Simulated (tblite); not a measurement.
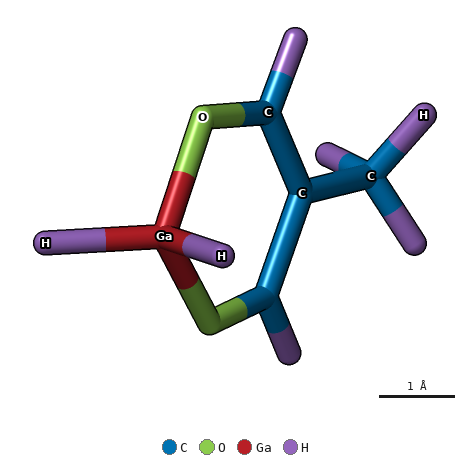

Figure 1. The starting structure (stick view, seen at a tilt). Sticks mark near contacts.

## Geometry relaxation of C₄H₇GaO₂ (part 1 of 2)

System: C₄H₇GaO₂.
Method: GFN2-xTB geometry optimisation, gas phase (tblite 0.8.0).

It belongs to a series of runs on one base structure; here: H on C replaced by CH3.

Input:
```
{"job": {"kind": "relax", "xc": "GFN2-xTB", "basis": "xTB"}, "charge": 0, "multiplicity": 1}
C     -2.162100    -0.039500     0.105500
C     -0.672600     0.005300     0.064100
C     -0.018400     0.791300     0.965100
O      1.360900     0.911300     1.050500
Ga     2.450700     0.112600    -0.171300
O      1.269300    -0.988000    -1.054900
C      0.022100    -0.927300    -0.876500
H     -2.582100     0.976200     0.322000
H     -2.501400    -0.745200     0.896300
H     -2.583400    -0.371200    -0.866800
H     -0.615900     1.384800     1.653600
H      3.623800    -0.730100     0.531500
H      2.997200     1.231100    -1.190800
H     -0.588800    -1.611900    -1.450500
```

The first line tells a small driver script what to run in tblite; the rest is the geometry in Å.

Run as:
```bash
OMP_NUM_THREADS=1 python <driver script> task.json out
```

The program's output:
```
step      E/eV     max force
  0    -584.38634    4.109
  1    -584.86573    1.674
  2    -584.95834    1.046
  3    -585.01636    0.518
  4    -585.03945    0.366
  5    -585.04894    0.294
  6    -585.06732    0.220
  7    -585.07162    0.144
  8    -585.07406    0.141
  9    -585.07575    0.096
 10    -585.07733    0.098
 11    -585.07843    0.085
 12    -585.07938    0.077
 13    -585.08022    0.072
 14    -585.08081    0.059
 15    -585.08115    0.051
 16    -585.08143    0.044
 17    -585.08174    0.050
 18    -585.08208    0.051
 19    -585.08237    0.047
 20    -585.08262    0.044
 21    -585.08293    0.054
 22    -585.08336    0.072
 23    -585.08382    0.070
 24    -585.08415    0.040
 25    -585.08438    0.044
 26    -585.08463    0.041
 27    -585.08494    0.050
 28    -585.08530    0.054
 29    -585.08570    0.056
 30    -585.08620    0.061
 31    -585.08686    0.074
 32    -585.08770    0.090
 33    -585.08861    0.084
 34    -585.08942    0.087
 35    -585.09003    0.073
 36    -585.09040    0.042
 37    -585.09057    0.026
 38    -585.09065    0.025
 39    -585.09073    0.024
 40    -585.09085    0.036
 41    -585.09105    0.047
 42    -585.09129    0.050
 43    -585.09149    0.036
 44    -585.09165    0.039
 45    -585.09178    0.032
 46    -585.09191    0.032
 47    -585.09201    0.025
 48    -585.09206    0.020
 49    -585.09210    0.016
 50    -585.09214    0.023
 51    -585.09220    0.034
 52    -585.09229    0.038
 53    -585.09239    0.030
 54    -585.09247    0.018
 55    -585.09253    0.018
 56    -585.09256    0.020
 57    -585.09259    0.016
 58    -585.09261    0.013
 59    -585.09263    0.012
 60    -585.09265    0.010
 61    -585.09266    0.010
```

Trajectory as extended XYZ (Å, eV, eV/Å), 34 of the 62 frames kept, from step=0 to step=61:
```
14
Properties=species:S:1:pos:R:3:forces:R:3 step=0 energy=-584.38634
C    -2.1621   -0.0395    0.1055   -1.0370   0.1460  -0.1010
C    -0.6726    0.0053    0.0641    0.9150  -1.8220  -1.5950
C    -0.0184    0.7913    0.9651    3.6310   0.2080  -0.2190
O     1.3609    0.9113    1.0505   -4.0970  -0.3030   0.0850
Ga    2.4507    0.1126   -0.1713    2.3030   0.6990   0.0020
O     1.2693   -0.9880   -1.0549   -1.2770  -0.2820   0.0140
C     0.0221   -0.9273   -0.8765   -0.2090   1.9880   1.7850
H    -2.5821    0.9762    0.3220    0.3370  -0.9250  -0.1040
H    -2.5014   -0.7452    0.8963    0.0890   0.4880  -0.5190
H    -2.5834   -0.3712   -0.8668    0.2610   0.1600   0.6550
H    -0.6159    1.3848    1.6536    0.3130   0.0640   0.1250
H     3.6238   -0.7301    0.5315   -0.5670   0.1460  -0.1940
H     2.9972    1.2311   -1.1908   -0.3080  -0.3830   0.2260
H    -0.5888   -1.6119   -1.4505   -0.3520  -0.1840  -0.1610
14
Properties=species:S:1:pos:R:3:forces:R:3 step=2 energy=-584.95834
C    -2.1759   -0.0388    0.1027    0.4720  -0.1000  -0.0320
C    -0.6514   -0.0286    0.0375   -0.7750   0.1570   0.2820
C     0.0351    0.7875    0.9485   -0.9410  -0.0660  -0.2270
O     1.2794    0.9058    1.0550    0.3940   0.0040   0.0990
Ga    2.5171    0.1293   -0.1753    1.0020   0.0820  -0.2870
O     1.2556   -0.9918   -1.0516   -0.6330   0.2960   0.4870
C    -0.0075   -0.8871   -0.8385    0.5290  -0.4360  -0.4660
H    -2.5732    0.9536    0.3199    0.1330  -0.1530   0.0190
H    -2.5004   -0.7320    0.8828   -0.0630   0.1220  -0.1060
H    -2.5786   -0.3678   -0.8512   -0.0470  -0.0290   0.0530
H    -0.6015    1.3819    1.6521    0.3890  -0.2710  -0.2760
H     3.6072   -0.7259    0.5273   -0.2300   0.0180   0.0550
H     2.9880    1.2214   -1.1838   -0.1430  -0.0280   0.0930
H    -0.5947   -1.6080   -1.4478   -0.0880   0.4020   0.3050
14
Properties=species:S:1:pos:R:3:forces:R:3 step=4 energy=-585.03945
C    -2.1654   -0.0432    0.1000   -0.2110  -0.0620  -0.0290
C    -0.6695   -0.0332    0.0389   -0.0070   0.0230  -0.0030
C     0.0160    0.7825    0.9340    0.1490  -0.0570  -0.0540
O     1.2727    0.9019    1.0566    0.1110  -0.1670  -0.2290
Ga    2.5730    0.1382   -0.1867    0.0860   0.0610  -0.0150
O     1.2411   -0.9800   -1.0311    0.1490   0.2050   0.2640
C    -0.0092   -0.8882   -0.8400    0.0310   0.0230   0.0440
H    -2.5649    0.9424    0.3205    0.0650   0.0460   0.0310
H    -2.5037   -0.7248    0.8761   -0.0970  -0.0660   0.0610
H    -2.5798   -0.3688   -0.8460   -0.0770  -0.0770  -0.1000
H    -0.5836    1.3711    1.6413   -0.0410   0.0000  -0.0060
H     3.5949   -0.7262    0.5303    0.0540  -0.1670   0.1780
H     2.9802    1.2198   -1.1801    0.0080   0.1880  -0.1420
H    -0.6025   -1.5919   -1.4359   -0.2210   0.0500   0.0010
14
Properties=species:S:1:pos:R:3:forces:R:3 step=6 energy=-585.06732
C    -2.1761   -0.0505    0.0966   -0.1040   0.0000   0.0160
C    -0.6808   -0.0356    0.0377    0.1130  -0.0180  -0.0090
C     0.0183    0.7764    0.9239    0.2140  -0.0350   0.0240
O     1.2794    0.8854    1.0370   -0.0520  -0.0780  -0.1750
Ga    2.6092    0.1480   -0.1933   -0.1230   0.0030   0.0700
O     1.2456   -0.9571   -0.9983    0.0700  -0.0320  -0.0030
C    -0.0085   -0.8858   -0.8360   -0.1130   0.1070   0.1200
H    -2.5558    0.9408    0.3233   -0.0490   0.0410  -0.0100
H    -2.5144   -0.7271    0.8779   -0.0930  -0.0660   0.0200
H    -2.5877   -0.3762   -0.8522   -0.0800  -0.0330  -0.0260
H    -0.5766    1.3649    1.6345   -0.0020   0.0420   0.0300
H     3.5933   -0.7411    0.5476    0.0710  -0.1050   0.1160
H     2.9773    1.2360   -1.1911    0.0700   0.1620  -0.1320
H    -0.6238   -1.5785   -1.4296    0.0770   0.0120  -0.0400
14
Properties=species:S:1:pos:R:3:forces:R:3 step=7 energy=-585.07162
C    -2.1801   -0.0520    0.0962   -0.0240   0.0110   0.0260
C    -0.6818   -0.0356    0.0379    0.0320  -0.0260   0.0090
C     0.0218    0.7747    0.9226    0.0630  -0.0130   0.0360
O     1.2817    0.8807    1.0296   -0.0130  -0.0260  -0.1080
Ga    2.6130    0.1497   -0.1934   -0.0650  -0.0020   0.0430
O     1.2475   -0.9526   -0.9914   -0.0120  -0.0780  -0.0500
C    -0.0087   -0.8845   -0.8342   -0.0740   0.0800   0.0830
H    -2.5550    0.9417    0.3237   -0.0650   0.0060  -0.0220
H    -2.5184   -0.7291    0.8790   -0.0770  -0.0340  -0.0170
H    -2.5909   -0.3785   -0.8543   -0.0610  -0.0090   0.0250
H    -0.5757    1.3645    1.6337    0.0570   0.0210   0.0100
H     3.5946   -0.7463    0.5534    0.0360  -0.0530   0.0730
H     2.9782    1.2425   -1.1960    0.0650   0.1020  -0.0780
H    -0.6269   -1.5757   -1.4291    0.1380   0.0210  -0.0310
14
Properties=species:S:1:pos:R:3:forces:R:3 step=9 energy=-585.07575
C    -2.1840   -0.0528    0.0972    0.0090   0.0030   0.0190
C    -0.6830   -0.0355    0.0403   -0.0690  -0.0050   0.0540
C     0.0256    0.7728    0.9235   -0.0860  -0.0010   0.0010
O     1.2845    0.8765    1.0192    0.0330   0.0280  -0.0170
Ga    2.6123    0.1507   -0.1919    0.0640   0.0070  -0.0330
O     1.2472   -0.9534   -0.9889   -0.0500  -0.0530  -0.0320
C    -0.0098   -0.8815   -0.8307    0.0330  -0.0170  -0.0190
H    -2.5580    0.9426    0.3229   -0.0590  -0.0290  -0.0180
H    -2.5252   -0.7321    0.8787   -0.0480   0.0100  -0.0380
H    -2.5961   -0.3803   -0.8542   -0.0210   0.0130   0.0600
H    -0.5717    1.3654    1.6338    0.0930   0.0130   0.0160
H     3.5972   -0.7522    0.5612   -0.0270   0.0210   0.0140
H     2.9823    1.2519   -1.2028    0.0380  -0.0070   0.0220
H    -0.6220   -1.5725   -1.4305    0.0900   0.0180  -0.0290
14
Properties=species:S:1:pos:R:3:forces:R:3 step=11 energy=-585.07843
C    -2.1870   -0.0532    0.0992   -0.0270  -0.0050   0.0100
C    -0.6869   -0.0368    0.0450   -0.0120  -0.0300   0.0080
C     0.0254    0.7711    0.9237   -0.0290   0.0140  -0.0050
O     1.2858    0.8751    1.0101    0.0260   0.0290  -0.0050
Ga    2.6173    0.1521   -0.1931    0.0560   0.0020  -0.0520
O     1.2449   -0.9575   -0.9892    0.0340   0.0200   0.0140
C    -0.0103   -0.8795   -0.8282    0.0350  -0.0380  -0.0310
H    -2.5644    0.9412    0.3211   -0.0450  -0.0060   0.0070
H    -2.5337   -0.7335    0.8760   -0.0360   0.0030   0.0110
H    -2.6014   -0.3808   -0.8500   -0.0030   0.0010   0.0020
H    -0.5625    1.3674    1.6356    0.0420   0.0340   0.0470
H     3.5969   -0.7550    0.5677   -0.0420   0.0470  -0.0120
H     2.9879    1.2580   -1.2061    0.0310  -0.0540   0.0580
H    -0.6127   -1.5692   -1.4339   -0.0300  -0.0180  -0.0520
14
Properties=species:S:1:pos:R:3:forces:R:3 step=13 energy=-585.08022
C    -2.1907   -0.0540    0.1012   -0.0230  -0.0120   0.0010
C    -0.6901   -0.0401    0.0485    0.0500  -0.0320  -0.0260
C     0.0247    0.7708    0.9233    0.0440   0.0070   0.0030
O     1.2868    0.8760    1.0032   -0.0040   0.0140  -0.0270
Ga    2.6253    0.1534   -0.1975   -0.0340  -0.0180  -0.0100
O     1.2456   -0.9587   -0.9882    0.0480   0.0480   0.0240
C    -0.0093   -0.8802   -0.8282   -0.0240   0.0000   0.0090
H    -2.5718    0.9395    0.3205   -0.0150   0.0040   0.0200
H    -2.5423   -0.7343    0.8750   -0.0230  -0.0080   0.0400
H    -2.6054   -0.3812   -0.8471    0.0010  -0.0120  -0.0400
H    -0.5528    1.3710    1.6399   -0.0020   0.0190   0.0250
H     3.5935   -0.7535    0.5715   -0.0130   0.0290  -0.0020
H     2.9942    1.2586   -1.2045    0.0440  -0.0250   0.0210
H    -0.6083   -1.5678   -1.4398   -0.0520  -0.0120  -0.0380
14
Properties=species:S:1:pos:R:3:forces:R:3 step=15 energy=-585.08115
C    -2.1934   -0.0552    0.1023    0.0090  -0.0150  -0.0010
C    -0.6902   -0.0429    0.0498    0.0050  -0.0040   0.0000
C     0.0260    0.7712    0.9233    0.0080  -0.0080  -0.0050
O     1.2878    0.8778    0.9984   -0.0020   0.0170  -0.0210
Ga    2.6268    0.1526   -0.2005   -0.0460  -0.0200   0.0090
O     1.2477   -0.9567   -0.9866   -0.0190   0.0240   0.0050
C    -0.0088   -0.8816   -0.8287   -0.0310   0.0190   0.0130
H    -2.5765    0.9387    0.3214    0.0170  -0.0210   0.0110
H    -2.5478   -0.7349    0.8766    0.0000   0.0060   0.0130
H    -2.6072   -0.3819   -0.8475    0.0130  -0.0080  -0.0100
H    -0.5478    1.3737    1.6434    0.0010  -0.0170  -0.0190
H     3.5911   -0.7508    0.5732    0.0040   0.0110   0.0100
H     3.0003    1.2571   -1.2021    0.0470  -0.0040  -0.0030
H    -0.6086   -1.5676   -1.4450   -0.0060   0.0210   0.0000
14
Properties=species:S:1:pos:R:3:forces:R:3 step=17 energy=-585.08174
C    -2.1943   -0.0570    0.1029    0.0120  -0.0080   0.0060
C    -0.6902   -0.0445    0.0508   -0.0400   0.0120   0.0260
C     0.0275    0.7709    0.9231   -0.0400  -0.0060  -0.0110
O     1.2884    0.8803    0.9941    0.0100   0.0210  -0.0050
Ga    2.6235    0.1506   -0.2016    0.0050   0.0030  -0.0030
O     1.2474   -0.9537   -0.9855   -0.0470  -0.0060  -0.0170
C    -0.0102   -0.8814   -0.8287   -0.0030   0.0110  -0.0090
H    -2.5779    0.9369    0.3227    0.0240  -0.0220   0.0000
H    -2.5508   -0.7350    0.8787    0.0140   0.0040  -0.0130
H    -2.6069   -0.3830   -0.8487    0.0200  -0.0040   0.0230
H    -0.5454    1.3741    1.6440    0.0000  -0.0240  -0.0260
H     3.5900   -0.7483    0.5749    0.0000   0.0030   0.0130
H     3.0076    1.2557   -1.2008    0.0350  -0.0140   0.0020
H    -0.6095   -1.5660   -1.4481    0.0110   0.0310   0.0130
14
Properties=species:S:1:pos:R:3:forces:R:3 step=18 energy=-585.08208
C    -2.1947   -0.0585    0.1034    0.0040  -0.0020   0.0110
C    -0.6910   -0.0455    0.0520   -0.0410   0.0130   0.0270
C     0.0279    0.7705    0.9226   -0.0390   0.0030  -0.0070
O     1.2886    0.8824    0.9909    0.0050   0.0170  -0.0020
Ga    2.6218    0.1495   -0.2024    0.0320   0.0170  -0.0070
O     1.2460   -0.9519   -0.9851   -0.0380  -0.0170  -0.0280
C    -0.0116   -0.8807   -0.8285    0.0110   0.0050  -0.0190
H    -2.5782    0.9349    0.3236    0.0180  -0.0060  -0.0030
H    -2.5526   -0.7349    0.8797    0.0170  -0.0080  -0.0150
H    -2.6064   -0.3839   -0.8488    0.0170  -0.0070   0.0290
H    -0.5436    1.3737    1.6438   -0.0130  -0.0160  -0.0150
H     3.5893   -0.7466    0.5764   -0.0030  -0.0020   0.0140
H     3.0135    1.2545   -1.2000    0.0270  -0.0200   0.0040
H    -0.6097   -1.5641   -1.4498    0.0020   0.0250   0.0110
14
Properties=species:S:1:pos:R:3:forces:R:3 step=20 energy=-585.08262
C    -2.1955   -0.0608    0.1050   -0.0100   0.0060   0.0160
C    -0.6935   -0.0470    0.0549    0.0110  -0.0010  -0.0020
C     0.0273    0.7701    0.9214   -0.0020   0.0160   0.0060
O     1.2884    0.8864    0.9853   -0.0100   0.0050  -0.0090
Ga    2.6216    0.1488   -0.2039    0.0350   0.0190   0.0020
O     1.2427   -0.9499   -0.9861    0.0130  -0.0130  -0.0330
C    -0.0140   -0.8788   -0.8287    0.0070   0.0040  -0.0140
H    -2.5780    0.9319    0.3249   -0.0010   0.0270  -0.0010
H    -2.5549   -0.7357    0.8807    0.0090  -0.0330   0.0040
H    -2.6048   -0.3858   -0.8476    0.0020  -0.0140   0.0130
H    -0.5415    1.3727    1.6430   -0.0400   0.0100   0.0140
H     3.5876   -0.7441    0.5799   -0.0050  -0.0120   0.0170
H     3.0244    1.2516   -1.1987    0.0190  -0.0150  -0.0070
H    -0.6103   -1.5597   -1.4523   -0.0280   0.0030  -0.0070
14
Properties=species:S:1:pos:R:3:forces:R:3 step=22 energy=-585.08336
C    -2.1970   -0.0634    0.1086   -0.0010   0.0030   0.0070
C    -0.6960   -0.0489    0.0585    0.0600  -0.0110  -0.0380
C     0.0256    0.7711    0.9203    0.0360   0.0160   0.0140
O     1.2872    0.8923    0.9774   -0.0290   0.0010  -0.0110
Ga    2.6246    0.1495   -0.2056    0.0000  -0.0060   0.0240
O     1.2391   -0.9484   -0.9907    0.0490   0.0140  -0.0220
C    -0.0166   -0.8760   -0.8305   -0.0050   0.0010   0.0020
H    -2.5776    0.9302    0.3266   -0.0210   0.0210   0.0060
H    -2.5566   -0.7397    0.8823    0.0020  -0.0280   0.0210
H    -2.6024   -0.3898   -0.8446   -0.0220  -0.0110  -0.0040
H    -0.5427    1.3719    1.6429   -0.0360   0.0250   0.0270
H     3.5851   -0.7422    0.5862   -0.0060  -0.0220   0.0210
H     3.0406    1.2463   -1.1977    0.0150   0.0060  -0.0290
H    -0.6139   -1.5534   -1.4559   -0.0410  -0.0090  -0.0180
14
Properties=species:S:1:pos:R:3:forces:R:3 step=24 energy=-585.08415
C    -2.1982   -0.0664    0.1132    0.0190  -0.0090  -0.0080
C    -0.6963   -0.0509    0.0609    0.0270   0.0020  -0.0300
C     0.0242    0.7734    0.9199    0.0100   0.0020   0.0010
O     1.2853    0.9000    0.9683   -0.0140   0.0150   0.0110
Ga    2.6273    0.1498   -0.2060   -0.0150  -0.0170   0.0190
O     1.2372   -0.9457   -0.9980    0.0220   0.0280  -0.0070
C    -0.0186   -0.8735   -0.8337    0.0050  -0.0040  -0.0020
H    -2.5779    0.9293    0.3289   -0.0210  -0.0290   0.0090
H    -2.5576   -0.7459    0.8855    0.0120   0.0130   0.0110
H    -2.6006   -0.3950   -0.8409   -0.0330   0.0040   0.0070
H    -0.5471    1.3721    1.6439    0.0060   0.0110   0.0040
H     3.5818   -0.7413    0.5949   -0.0130  -0.0250   0.0220
H     3.0606    1.2400   -1.1983    0.0030   0.0070  -0.0290
H    -0.6208   -1.5464   -1.4609   -0.0070   0.0010  -0.0070
14
Properties=species:S:1:pos:R:3:forces:R:3 step=26 energy=-585.08463
C    -2.1975   -0.0683    0.1149    0.0090  -0.0110  -0.0090
C    -0.6949   -0.0513    0.0602   -0.0290   0.0180   0.0040
C     0.0237    0.7748    0.9199   -0.0230  -0.0020  -0.0130
O     1.2840    0.9047    0.9649    0.0150   0.0190   0.0230
Ga    2.6276    0.1490   -0.2049    0.0040   0.0030  -0.0050
O     1.2378   -0.9425   -1.0023   -0.0160   0.0140  -0.0060
C    -0.0185   -0.8727   -0.8358    0.0180   0.0060  -0.0150
H    -2.5795    0.9271    0.3307   -0.0060  -0.0400   0.0070
H    -2.5568   -0.7482    0.8878    0.0270   0.0230   0.0000
H    -2.6021   -0.3972   -0.8386   -0.0230   0.0050   0.0140
H    -0.5491    1.3730    1.6447    0.0250  -0.0080  -0.0180
H     3.5793   -0.7429    0.6007   -0.0220  -0.0190   0.0170
H     3.0701    1.2372   -1.2006   -0.0100  -0.0180  -0.0030
H    -0.6247   -1.5432   -1.4637    0.0310   0.0100   0.0050
14
Properties=species:S:1:pos:R:3:forces:R:3 step=28 energy=-585.08530
C    -2.1963   -0.0721    0.1167   -0.0240  -0.0030   0.0000
C    -0.6941   -0.0510    0.0587   -0.0390   0.0210   0.0170
C     0.0225    0.7767    0.9185   -0.0060   0.0080  -0.0190
O     1.2822    0.9129    0.9614    0.0290  -0.0010   0.0060
Ga    2.6291    0.1483   -0.2038    0.0140   0.0200  -0.0160
O     1.2380   -0.9365   -1.0089   -0.0220   0.0030  -0.0010
C    -0.0181   -0.8703   -0.8394    0.0080   0.0300  -0.0160
H    -2.5827    0.9204    0.3340    0.0040   0.0010   0.0100
H    -2.5537   -0.7498    0.8914    0.0330  -0.0090   0.0110
H    -2.6067   -0.4002   -0.8342   -0.0050  -0.0120  -0.0020
H    -0.5497    1.3739    1.6446    0.0100  -0.0130  -0.0220
H     3.5733   -0.7470    0.6109   -0.0340  -0.0060   0.0040
H     3.0832    1.2317   -1.2044   -0.0210  -0.0430   0.0250
H    -0.6276   -1.5375   -1.4678    0.0530   0.0020   0.0020
14
Properties=species:S:1:pos:R:3:forces:R:3 step=30 energy=-585.08620
C    -2.1964   -0.0778    0.1196   -0.0340   0.0120   0.0170
C    -0.6953   -0.0497    0.0576    0.0100   0.0140  -0.0140
C     0.0211    0.7803    0.9149    0.0380   0.0170  -0.0090
O     1.2808    0.9249    0.9558    0.0070  -0.0360  -0.0330
Ga    2.6325    0.1485   -0.2031   -0.0060   0.0020   0.0090
O     1.2367   -0.9273   -1.0187    0.0140   0.0170   0.0130
C    -0.0183   -0.8637   -0.8453   -0.0180   0.0390   0.0020
H    -2.5869    0.9111    0.3397   -0.0020   0.0530   0.0130
H    -2.5471   -0.7534    0.8978    0.0210  -0.0510   0.0260
H    -2.6131   -0.4060   -0.8280    0.0110  -0.0300  -0.0150
H    -0.5499    1.3742    1.6429   -0.0180   0.0050  -0.0030
H     3.5616   -0.7527    0.6260   -0.0420   0.0070  -0.0110
H     3.1018    1.2201   -1.2076   -0.0190  -0.0330   0.0230
H    -0.6280   -1.5289   -1.4739    0.0370  -0.0160  -0.0180
14
Properties=species:S:1:pos:R:3:forces:R:3 step=31 energy=-585.08686
C    -2.1974   -0.0817    0.1222   -0.0190   0.0190   0.0260
C    -0.6964   -0.0480    0.0566    0.0370   0.0110  -0.0380
C     0.0206    0.7834    0.9120    0.0470   0.0160  -0.0030
O     1.2804    0.9327    0.9512   -0.0140  -0.0510  -0.0520
Ga    2.6345    0.1488   -0.2025   -0.0240  -0.0190   0.0290
O     1.2357   -0.9202   -1.0255    0.0340   0.0310   0.0240
C    -0.0187   -0.8579   -0.8498   -0.0260   0.0290   0.0110
H    -2.5899    0.9058    0.3443   -0.0090   0.0620   0.0110
H    -2.5414   -0.7573    0.9032    0.0120  -0.0590   0.0200
H    -2.6172   -0.4110   -0.8239    0.0220  -0.0310  -0.0040
H    -0.5506    1.3744    1.6413   -0.0240   0.0190   0.0090
H     3.5519   -0.7564    0.6364   -0.0410   0.0100  -0.0160
H     3.1147    1.2102   -1.2089   -0.0120  -0.0150   0.0110
H    -0.6269   -1.5232   -1.4788    0.0190  -0.0220  -0.0280
```

Cost: the GFN2-xTB geometry optimisation behind this (14 atoms in its input) took 0.35 s (wall time) on one thread of Arm Neoverse V1, with a peak memory of 0.18 GiB. The host was shared with other jobs, which can slow a run.
